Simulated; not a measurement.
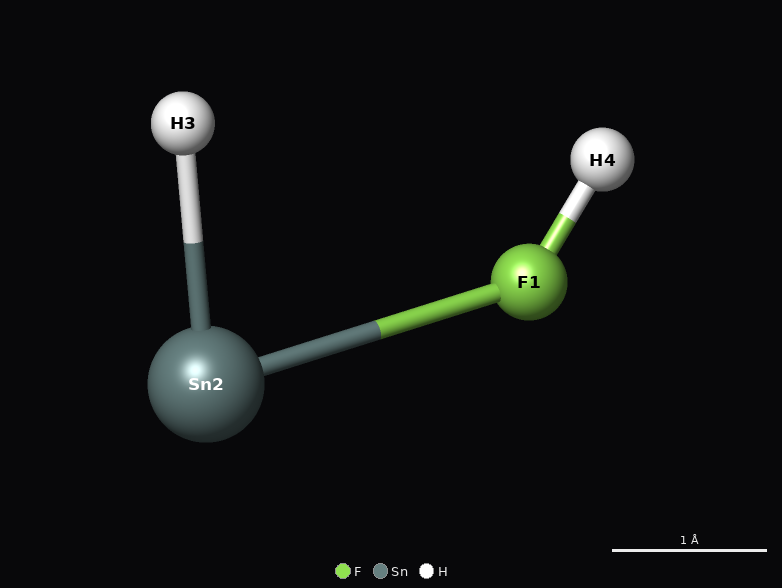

Orthographic view with a scale bar. State: charge +1, singlet. Computed geometry: PBE0-D4/def2-TZVP optimisation. No frequency run is at hand to confirm it as a minimum.

Reconstruct the coordinates (Å) as seen: x to the right, y up, z towards the viewer, origin at the mean of the atomic positions.

```xyz
4
FH2Sn
F    0.97  -0.29  -0.53
Sn  -1.14  -0.96   0.34
H   -1.29   0.74   0.78
H    1.45   0.51  -0.59
```

Timing: the PBE0-D4/def2-TZVP run behind this (4 atoms in its input) needed 7.5 s of wall time on 2 threads of Arm Neoverse V1. The host was shared, and the program was a development build.
